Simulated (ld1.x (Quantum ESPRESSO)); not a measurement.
# A PAW potential for erbium, from input to tests

Do these settings give a usable potential? It is generated, then checked for transferability, scattering, ghosts and hardness.

Program: ld1.x (Quantum ESPRESSO) 7.5. Reference atom: PBE, scalar-relativistic, spherical and spin-unpolarised. All values are calculated.

**1. Settings**

Typed settings, in words:

```
element                 : erbium (Er, Z = 68)
type                    : PAW
frozen core             : [Kr] 4d10
valence charge          : 22
reference configuration : 4f12 5s2 5p6 5d0 6s0 6p0 (charge +2)
partial waves           : 5s (bound): rcut 1.70, rcutus 1.80 bohr; 6s (bound, empty): rcut 1.70, rcutus 1.80 bohr; 5p (bound): rcut 2.00, rcutus 2.45 bohr; 6p (bound, empty): rcut 2.00, rcutus 2.45 bohr; 5d (bound, empty): rcut 1.95, rcutus 2.05 bohr; 5d channel at -0.15 Ry: rcut 1.95, rcutus 2.05 bohr; 4f (bound): rcut 0.90, rcutus 1.20 bohr; 4f channel at -0.9 Ry: rcut 0.90, rcutus 1.20 bohr
local potential         : all-electron potential smoothed inside 2.40 bohr (lloc = -2)
core correction         : a·sin(br)/r model core inside 0.80 bohr
augmentation charge     : PSQ, inside the norm-conserving radii
```

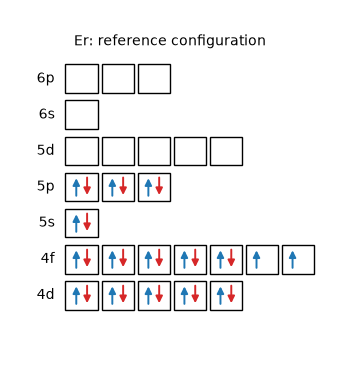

The outer shells as boxes. The arrows follow Hund's rule for the drawing; the calculation itself is spin-unpolarised.

The nodes and maxima of the atom's own shells, from an earlier all-electron run, set the scale for the radii.

All-electron outer shells of the reference configuration (PBE, scalar-relativistic, ld1.x):

| shell | level (eV) | outermost node (bohr) | outermost maximum (bohr) |
| --- | --- | --- | --- |
| 4p | -328.82 | 0.27 | 0.49 |
| 4d | -179.63 | 0.25 | 0.51 |
| 5s | -66.32 | 0.60 | 1.11 |
| 5p | -40.77 | 0.65 | 1.28 |
| 4f | -17.44 | – | 0.51 |
| 6s | -14.88 | 1.50 | 2.98 |
| 5d | -13.48 | 0.73 | 1.88 |
| 6p | -10.30 | 1.80 | 3.69 |

**2. Generating the potential**

Input file Er.in:

```
 &input
   title='Er', zed=68., rel=1, dft='PBE', iswitch=3,
   config='[Xe] 4f12 5d0 6s0 6p0',
   nld=4, rlderiv=2.65, eminld=-7.0, emaxld=5.0, deld=0.02
 /
 &inputp
   pseudotype=3, lpaw=.true., tm=.true., lloc=-2, rcloc=2.40,
   nlcc=.true., rcore=0.80,
   which_augfun='PSQ', rmatch_augfun_nc=.true.,
   file_pseudopw='Er.UPF', file_wfcaegen='ae.wfc', file_wfcncgen='nc.wfc', file_beta='beta', file_chi='chi', file_wfcusgen='us.wfc'
 /
8
5S  1  0   2.00   0.00  1.70  1.80  0.0
6S  2  0   0.00   0.00  1.70  1.80  0.0
5P  2  1   6.00   0.00  2.00  2.45  0.0
6P  3  1   0.00   0.00  2.00  2.45  0.0
5D  3  2   0.00   0.00  1.95  2.05  0.0
5D  3  2   0.00  -0.15  1.95  2.05  0.0
4F  4  3  12.00   0.00  0.90  1.20  0.0
4F  4  3   0.00  -0.90  0.90  1.20  0.0
 &test
   configts(1)='4f12 5s2 5p6 5d0 6s0 6p0'
 /
```

Started as:

```sh
$ ld1.x < Er.in > Er.out
```

What the program wrote to Er.out (without the banner and most projector matrices):

```text
     Program LD1 v.7.5
     --------------------------- All-electron run ----------------------------

     Er
     scalar relativistic calculation

     atomic number is 68.00
     dft =PBE   lsd =0 sic =0 latt =0  beta=0.20 tr2=1.0E-14
     Exchange-correlation= PBE
                           (   1   4   3   4   0   0   0)
     mesh =1267 r(mesh) = 100.03222 a.u. xmin = -7.00 dx = 0.01250
     1 Ry =  13.60569312 eV, c = 137.03599908

     n l     nl                  e(Ry)          e(Ha)          e(eV)
     1 0     1S 1( 2.00)     -4218.1967     -2109.0983    -57391.4892
     2 0     2S 1( 2.00)      -709.5068      -354.7534     -9653.3323
     2 1     2P 1( 6.00)      -627.5937      -313.7969     -8538.8475
     3 0     3S 1( 2.00)      -159.7814       -79.8907     -2173.9373
     3 1     3P 1( 6.00)      -134.8688       -67.4344     -1834.9834
     4 0     4S 1( 2.00)       -32.3577       -16.1788      -440.2489
     4 1     4P 1( 6.00)       -24.1675       -12.0837      -328.8150
     3 2     3D 1(10.00)      -103.7099       -51.8550     -1411.0457
     5 0     5S 1( 2.00)        -4.8746        -2.4373       -66.3225
     5 1     5P 1( 6.00)        -2.9967        -1.4983       -40.7721
     4 2     4D 1(10.00)       -13.2023        -6.6011      -179.6258
     4 3     4F 1(12.00)        -1.2816        -0.6408       -17.4368
     5 2     5D 1( 0.00)        -0.9906        -0.4953       -13.4784
     6 0     6S 1( 0.00)        -1.0939        -0.5469       -14.8830
     6 1     6P 1( 0.00)        -0.7567        -0.3783       -10.2948

     final scf error:  5.3E-15 reached in  25 iterations

     Etot =  -26171.398004 Ry,  -13085.699002 Ha, -356080.009848 eV

     Ekin =   28378.164432 Ry,   14189.082216 Ha,  386104.596662 eV
     Encl =  -64165.255531 Ry,  -32082.627766 Ha, -873012.775918 eV
     Eh   =   10170.368137 Ry,    5085.184069 Ha,  138374.907821 eV
     Exc  =    -554.675043 Ry,    -277.337521 Ha,   -7546.738412 eV

     normalization and overlap integrals

     s(1S/1S) =  1.000000  <r> =   0.0204  <r2> =    0.0006  r(max) =   0.0128
     s(2S/2S) =  1.000000  <r> =   0.0865  <r2> =    0.0088  r(max) =   0.0728
     s(2P/2P) =  1.000000  <r> =   0.0767  <r2> =    0.0072  r(max) =   0.0596
     s(3S/3S) =  1.000000  <r> =   0.2253  <r2> =    0.0580  r(max) =   0.2081
     s(3P/3P) =  1.000000  <r> =   0.2245  <r2> =    0.0584  r(max) =   0.2030
     s(4S/4S) =  1.000000  <r> =   0.5081  <r2> =    0.2915  r(max) =   0.4750
     s(4P/4P) =  1.000000  <r> =   0.5391  <r2> =    0.3307  r(max) =   0.4931
     s(3D/3D) =  1.000000  <r> =   0.2038  <r2> =    0.0487  r(max) =   0.1662
     s(5S/5S) =  1.000000  <r> =   1.2520  <r2> =    1.7658  r(max) =   1.1113
     s(5P/5P) =  1.000000  <r> =   1.4856  <r2> =    2.5116  r(max) =   1.2751
     s(4D/4D) =  1.000000  <r> =   0.5839  <r2> =    0.3960  r(max) =   0.5120
     s(4F/4F) =  1.000000  <r> =   0.8202  <r2> =    0.9188  r(max) =   0.5120
     s(5D/5D) =  1.000000  <r> =   2.4435  <r2> =    7.0347  r(max) =   1.8785
     s(6S/6S) =  1.000000  <r> =   3.3024  <r2> =   12.1890  r(max) =   2.9832
     s(6P/6P) =  1.000000  <r> =   4.0902  <r2> =   18.7470  r(max) =   3.6895

     ------------------------ End of All-electron run ------------------------

     --------------------- Generating PAW atomic setup --------------------

      Generating local potential from pseudized AE potential:
      Matching radius rcloc =   2.4000
      Enforcing V''(0)=0 (lloc=-2)

      Local pseudo, rcloc= 2.412 Estimated cut-off energy=     5.55 Ry

      Computing core charge for nlcc:

       r > 0.80 : true rho core
       r < 0.80 : rho core = a sin(br)/r    a=  37.57  b=   3.33

      Integrated core pseudo-charge :  11.77
      Wfc-us  5S rcutus= 1.787  Estimated cut-off energy=    16.68 Ry
      Wfc-us  6S rcutus= 1.787  Estimated cut-off energy=    32.33 Ry
      Wfc-us  5P rcutus= 2.473  Estimated cut-off energy=    14.07 Ry
      Wfc-us  6P rcutus= 2.473  Estimated cut-off energy=    26.47 Ry
      Wfc-us  5D rcutus= 2.025  Estimated cut-off energy=    27.22 Ry
      Wfc-us  5D rcutus= 2.025  Estimated cut-off energy=    29.25 Ry
      Wfc-us  4F rcutus= 1.198  Estimated cut-off energy=   110.42 Ry
      Wfc-us  4F rcutus= 1.198  Estimated cut-off energy=   114.49 Ry

     Required augmentation: PSQ   radius:    2.450000

     Q pseudized with Bessel functions
     Expected ecutrho=     679.8334 due to l1=  3   l2=  3

     Estimated PAW energy = -884.721762 Ryd

     The PAW screened D coefficients
    -0.56259    -0.00756     0.00000     0.00000     0.00000     0.00000
     0.00000     0.00000
    -0.00756    -0.05069     0.00000     0.00000     0.00000     0.00000
     0.00000     0.00000
     0.00000     0.00000    -1.89630    -0.25557     0.00000     0.00000
     0.00000     0.00000
     0.00000     0.00000    -0.25557    -0.68774     0.00000     0.00000
     0.00000     0.00000
     0.00000     0.00000     0.00000     0.00000    -0.52700    -0.46000
     0.00000     0.00000
     0.00000     0.00000     0.00000     0.00000    -0.46000    -0.40046
     0.00000     0.00000
     0.00000     0.00000     0.00000     0.00000     0.00000     0.00000
    -7.33899    -3.85230
     0.00000     0.00000     0.00000     0.00000     0.00000     0.00000
    -3.85230    -2.04001

     The PAW descreened D coefficients (US)
    -3.60015    -1.37793     0.00000     0.00000     0.00000     0.00000
     0.00000     0.00000
    -1.37793    -0.48004     0.00000     0.00000     0.00000     0.00000
     0.00000     0.00000
     0.00000     0.00000    -0.96135    -0.99422     0.00000     0.00000
     0.00000     0.00000
     0.00000     0.00000    -0.99422    -3.00668     0.00000     0.00000
     0.00000     0.00000
     0.00000     0.00000     0.00000     0.00000    -0.30330    -0.36777
     0.00000     0.00000
     0.00000     0.00000     0.00000     0.00000    -0.36777    -0.38123
     0.00000     0.00000
     0.00000     0.00000     0.00000     0.00000     0.00000     0.00000
    -4.56585    -2.27113
     0.00000     0.00000     0.00000     0.00000     0.00000     0.00000
    -2.27113    -1.13888

     ------------------- End of pseudopotential generation -------------------

     [... the all-electron block is printed once more ...]


     Computing logarithmic derivative in   2.64921
     Computing logarithmic derivative in   2.64921
     Computing the partial wave expansion
     R is outside the sphere for l=    0 j= 0.00
     R is outside the sphere for l=    0 j= 0.00
     R is outside the sphere for l=    1 j= 0.00
     R is outside the sphere for l=    1 j= 0.00
     R is outside the sphere for l=    2 j= 0.00
     R is outside the sphere for l=    2 j= 0.00
     R is outside the sphere for l=    3 j= 0.00
     R is outside the sphere for l=    3 j= 0.00

     ---------------------- Testing the pseudopotential ----------------------

     Er
     scalar relativistic calculation

     atomic number is 68.00   valence charge is 22.00
     dft = SLA  PW   PBX  PBC   lsd =0 sic =0 latt =0  beta=0.20 tr2=1.0E-14
     mesh =1267 r(mesh) = 100.03222 xmin = -7.00 dx = 0.01250

     n l     nl             e AE (Ry)        e PS (Ry)    De AE-PS (Ry)
     4 3     4F   1(12.00)       -1.28158       -1.28159        0.00001
     1 0     5S   1( 2.00)       -4.87461       -4.87462        0.00001
     2 1     5P   1( 6.00)       -2.99670       -2.99670        0.00001
     3 2     5D   1( 0.00)       -0.99065       -0.99065        0.00001
     2 0     6S   1( 0.00)       -1.09388       -1.09389        0.00001
     3 1     6P   1( 0.00)       -0.75666       -0.75670        0.00004

     eps = 3.1E-16  iter =  6

     Etot =  -26171.398004 Ry,  -13085.699002 Ha, -356080.009848 eV
     Etotps =  -884.721761 Ry,    -442.360880 Ha,  -12037.252777 eV

     Ekin =     715.202369 Ry,     357.601185 Ha,    9730.823960 eV
     Encl =   -1396.502792 Ry,    -698.251396 Ha,  -19000.388433 eV
     Ehrt =     351.253687 Ry,     175.626844 Ha,    4779.049874 eV
     Ecxc =    -554.675025 Ry,    -277.337513 Ha,   -7546.738178 eV
     (Ecc =     -29.804195 Ry,     -14.902097 Ha,    -405.506726 eV)

     ---------------------- End of pseudopotential test ----------------------
```

Wall time 2.3 s (1 thread of Neoverse-V1, shared host). This counts the later configuration tests of the new file too.

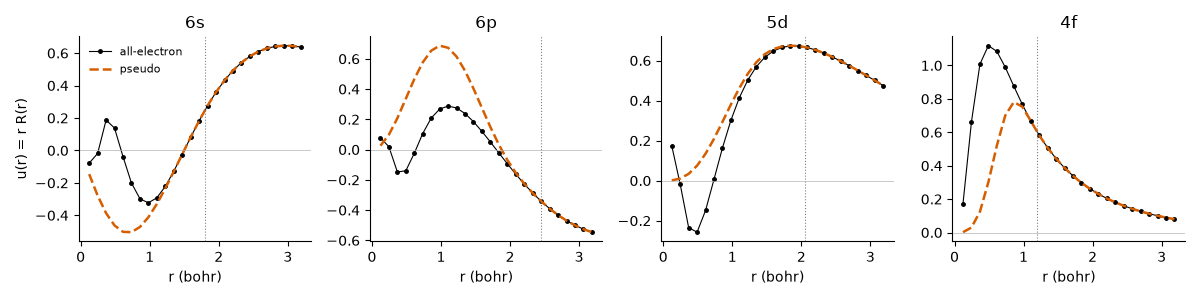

Bound waves of the atom and their pseudo partners (6s, 6p, 5d, 4f), with the matching radii dotted. The curves join 26 sampled radii, too few to resolve the innermost nodes.

**3. Transferability test**

Input file Er.test.in:

```
 &input
   title='Er', zed=68., rel=1, dft='PBE', iswitch=2,
   config='[Xe] 4f12 5d0 6s0 6p0'
 /
 &test
   file_pseudo='Er.UPF', nconf=8,
   configts(1)='4f12 5s2 5p6 5d0 6s0 6p0',
   configts(2)='4f12 5s2 5p6 5d0 6s2 6p0',
   configts(3)='4f12 5s2 5p6 5d0 6s1 6p0',
   configts(4)='4f11 5s2 5p6 5d0 6s0 6p0',
   configts(5)='4f13 5s2 5p6 5d0 6s0 6p0',
   configts(6)='4f12 5s2 5p6 5d0 6s0 6p1',
   configts(7)='4f11 5s2 5p6 5d1 6s1 6p0',
   configts(8)='4f12 5s2 5p6 5d0.5 6s1.5 6p0'
 /
```

Started as:

```sh
$ ld1.x < Er.test.in > Er.test.out
```

Er.test.out, the pseudopotential blocks, each with the warnings that came before it:

```text
     ---------------------- Testing the pseudopotential ----------------------

     Er
     scalar relativistic calculation

     atomic number is 68.00   valence charge is 22.00
     dft =SLA  PW   PBX  PBC   lsd =0 sic =0 latt =0  beta=0.20 tr2=1.0E-14
     mesh =1267 r(mesh) = 100.03222 xmin = -7.00 dx = 0.01250

     n l     nl             e AE (Ry)        e PS (Ry)    De AE-PS (Ry)
     4 3     4F   1(12.00)       -1.28158       -1.28159        0.00001
     1 0     5S   1( 2.00)       -4.87461       -4.87462        0.00001
     2 1     5P   1( 6.00)       -2.99670       -2.99670        0.00001
     3 2     5D   1( 0.00)       -0.99065       -0.99065        0.00001
     2 0     6S   1( 0.00)       -1.09388       -1.09389        0.00001
     3 1     6P   1( 0.00)       -0.75666       -0.75670        0.00004

     eps = 3.5E-16  iter =  6

     Etot =  -26171.398004 Ry,  -13085.699002 Ha, -356080.009848 eV
     Etotps =  -884.721761 Ry,    -442.360880 Ha,  -12037.252777 eV

     Ekin =     715.202369 Ry,     357.601185 Ha,    9730.823960 eV
     Encl =   -1396.502792 Ry,    -698.251396 Ha,  -19000.388433 eV
     Ehrt =     351.253687 Ry,     175.626844 Ha,    4779.049874 eV
     Ecxc =    -554.675025 Ry,    -277.337513 Ha,   -7546.738178 eV
     (Ecc =     -29.804195 Ry,     -14.902097 Ha,    -405.506726 eV)

     ---------------------- End of pseudopotential test ----------------------

     ---------------------- Testing the pseudopotential ----------------------

     Er
     [...]
     n l     nl             e AE (Ry)        e PS (Ry)    De AE-PS (Ry)
     4 3     4F   1(12.00)       -0.23043       -0.23228        0.00186
     1 0     5S   1( 2.00)       -3.81161       -3.81108       -0.00053
     2 1     5P   1( 6.00)       -1.93906       -1.93858       -0.00049
     3 2     5D   1( 0.00)       -0.06717       -0.06707       -0.00010
     2 0     6S   1( 2.00)       -0.28155       -0.28155        0.00000
     3 1     6P   1( 0.00)       -0.08328       -0.08335        0.00007

     eps = 3.0E-15  iter = 13

     Etot =  -26172.745710 Ry,  -13086.372855 Ha, -356098.346315 eV
     Etotps =  -886.069962 Ry,    -443.034981 Ha,  -12055.595988 eV
     dEtot_ae =      -1.347706 Ry
     dEtot_ps =      -1.348201 Ry,   Delta E=       0.000496 Ry

     [...]
     ---------------------- End of pseudopotential test ----------------------

     ---------------------- Testing the pseudopotential ----------------------

     Er
     [...]
     n l     nl             e AE (Ry)        e PS (Ry)    De AE-PS (Ry)
     4 3     4F   1(12.00)       -0.71428       -0.71533        0.00106
     1 0     5S   1( 2.00)       -4.30073       -4.30034       -0.00038
     2 1     5P   1( 6.00)       -2.42710       -2.42674       -0.00036
     3 2     5D   1( 0.00)       -0.48993       -0.48977       -0.00016
     2 0     6S   1( 1.00)       -0.66574       -0.66569       -0.00005
     3 1     6P   1( 0.00)       -0.40271       -0.40272        0.00001

     eps = 1.1E-15  iter =  9

     Etot =  -26172.276656 Ry,  -13086.138328 Ha, -356091.964506 eV
     Etotps =  -885.600734 Ry,    -442.800367 Ha,  -12049.211815 eV
     dEtot_ae =      -0.878651 Ry
     dEtot_ps =      -0.878973 Ry,   Delta E=       0.000322 Ry

     [...]
     ---------------------- End of pseudopotential test ----------------------

     Warning: n=1, l=0 expected 0 nodes, found 1
     Warning: n=4, l=3 expected 0 nodes, found 1
     ---------------------- Testing the pseudopotential ----------------------

     Er
     [...]
     n l     nl             e AE (Ry)        e PS (Ry)    De AE-PS (Ry)
     4 3     4F   1(11.00)       -2.60479       -2.63186        0.02707  !
     1 0     5S   1( 2.00)       -6.02604       -6.02526       -0.00078
     2 1     5P   1( 6.00)       -4.06990       -4.06820       -0.00170
     3 2     5D   1( 0.00)       -1.83607       -1.83421       -0.00186
     2 0     6S   1( 0.00)       -1.74015       -1.73937       -0.00078
     3 1     6P   1( 0.00)       -1.30360       -1.30730        0.00370

     eps = 6.1E-15  iter = 12

     Etot =  -26169.471292 Ry,  -13084.735646 Ha, -356053.795591 eV
     Etotps =  -882.786431 Ry,    -441.393215 Ha,  -12010.921273 eV
     dEtot_ae =       1.926712 Ry
     dEtot_ps =       1.935330 Ry,   Delta E=      -0.008618 Ry

     [...]
     ---------------------- End of pseudopotential test ----------------------
```

4 tests gave no usable energy difference (4f13 5s2 5p6 5d0 6s0 6p0; 4f12 5s2 5p6 5d0 6s0 6p1; 4f11 5s2 5p6 5d1 6s1 6p0; 4f12 5s2 5p6 5d0.5 6s1.5 6p0); the test run stopped with "negative rho".

Excitation and ionisation energies from 4f12 5s2 5p6 5d0 6s0 6p0, with the error of the potential. A star marks tests that logged a warning.

| valence configuration | charge | ΔE all-electron (eV) | error AE − PS (meV) |
| --- | --- | --- | --- |
| 4f12 5s2 5p6 5d0 6s2 6p0 | 0 | -18.336 | +6.7 |
| 4f12 5s2 5p6 5d0 6s1 6p0 | +1 | -11.955 | +4.4 |
| 4f11 5s2 5p6 5d0 6s0 6p0 * | +3 | 26.214 | -117 |

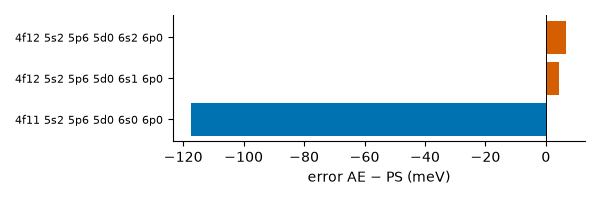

Error of the potential in each test configuration.

**4. Scattering by logarithmic derivatives**

Taken from the files of the generation run. The phase is arctan(r·u′/u) with u = r·R, unwrapped, with energies in Ry. A pole is an energy at which the radial function vanishes at the test radius. The pseudo phase is shifted by a multiple of π to meet the all-electron one at the reference energy. Levels narrower than the energy grid can be missing from the poles. The last column is the largest difference on the grid between −1 and +1 Ry.

| channel | radius (bohr) | reference (Ry) | poles AE | poles PS | window around the reference with phases within 0.05 rad (Ry) | largest difference near zero (rad) |
| --- | --- | --- | --- | --- | --- | --- |
| s | 2.65 | -1.09 | -4.80, 2.40 | -4.80, 2.39 | the whole range | 0.001 |
| p | 2.65 | -0.76 | -2.76, 4.06 | -2.76, 3.67 | the whole range | 0.027 |
| d | 2.65 | -0.99 | 0.02 | 0.02 | the whole range | 0.000 |
| f | 2.65 | -1.28 | -1.24, 3.34 | -1.24, 3.51 | below 4.8 | 0.012 |

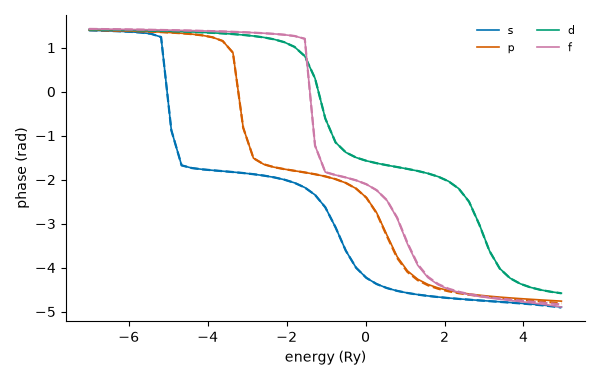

All-electron (solid) and pseudo (dashed) phases against energy.

**5. Plane-wave convergence, by spherical Bessel functions**

A separate test, outside the generator: the pseudo-atom's Hamiltonian at the reference potential is diagonalised in spherical Bessel functions j_l(qr) that vanish at 20 bohr, with q² up to the cutoff.

All-electron valence levels (Ry): 5s -4.8746, 6s -1.0939, 5p -2.9967, 6p -0.7567, 5d -0.9907, 4f -1.2816. The lowest levels of each channel (Ry) by cutoff; the last column sums, over occupied levels, occupation times the distance from the level at 400 Ry. A positive value at high cutoff is not a bound level.

| cutoff (Ry) | s #1 | s #2 | p #1 | p #2 | d #1 | f #1 | Σ f·Δε (mRy) |
| --- | --- | --- | --- | --- | --- | --- | --- |
| 8 | -4.7869 | -1.0688 | -2.9709 | -0.6965 | -0.8751 | -0.2883 | 12251.6 |
| 18 | -4.8742 | -1.0931 | -2.9965 | -0.7495 | -0.9864 | -0.2907 | 11894.8 |
| 30 | -4.8745 | -1.0943 | -2.9968 | -0.7566 | -0.9910 | -0.2943 | 11848.8 |
| 50 | -4.8747 | -1.0944 | -2.9968 | -0.7569 | -0.9912 | -0.7211 | 6726.2 |
| 80 | -4.8747 | -1.0944 | -2.9968 | -0.7569 | -0.9912 | -1.2645 | 205.9 |
| 120 | -4.8747 | -1.0944 | -2.9968 | -0.7569 | -0.9912 | -1.2801 | 18.8 |
| 140 | -4.8747 | -1.0944 | -2.9968 | -0.7569 | -0.9912 | -1.2811 | 7.1 |
| 180 | -4.8747 | -1.0944 | -2.9968 | -0.7569 | -0.9912 | -1.2814 | 2.4 |
| 230 | -4.8747 | -1.0944 | -2.9968 | -0.7569 | -0.9912 | -1.2816 | 0.5 |
| 300 | -4.8747 | -1.0944 | -2.9968 | -0.7569 | -0.9912 | -1.2816 | 0.1 |
| 400 | -4.8747 | -1.0944 | -2.9968 | -0.7569 | -0.9912 | -1.2816 | 0.0 |

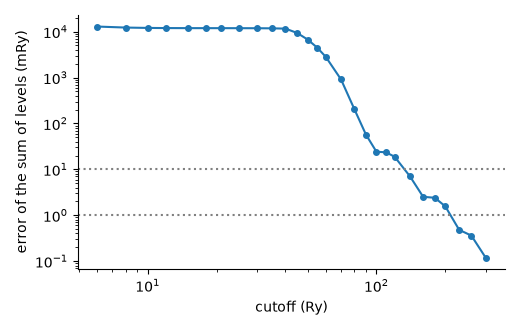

Occupation-weighted error of the valence levels against the cutoff; the dotted lines mark 10 and 1 mRy.

The sum stays within 10 mRy from 140 Ry and within 1 mRy from 230 Ry. The sum leaves out empty levels, which can need more. Ghost test: no level below the all-electron spectrum of its channel (s, p, d, f tested).

**6. Results**

| quantity | value |
| --- | --- |
| cutoffs for 10 and 1 mRy, occupied levels | 140 Ry and 230 Ry |
| bound ghosts | none found |
| largest test error (AE − PS) | -117 meV, for 4f11 5s2 5p6 5d0 6s0 6p0 (this test logged a warning) (4 tests unsolved) |
| largest phase difference near zero energy, channels read | 0.027 rad |
| lowest eigenvalue of the overlap (Bessel basis) | 0.092 (p) |
| density cutoff estimated by the generator | 680 Ry |

The worst unpolarised test, 4f11 5s2 5p6 5d0 6s0 6p0, is off by 117 meV on 26.2 eV; by total energies transferability rates as poor. The test run broke off, so later configurations gave nothing; the verdict rests on few tests. By its cutoff, 140 Ry for the looser tolerance, it is very hard. The slowest occupied level is 4f: taken alone it needs 140 Ry to come within 1 mRy, against 18 Ry for 5s. It is free of bound ghosts as far as tested. Near zero energy the phases of the channels with partial waves agree within 0.027 rad. These are tests on the free atom; a crystal test is still owed.
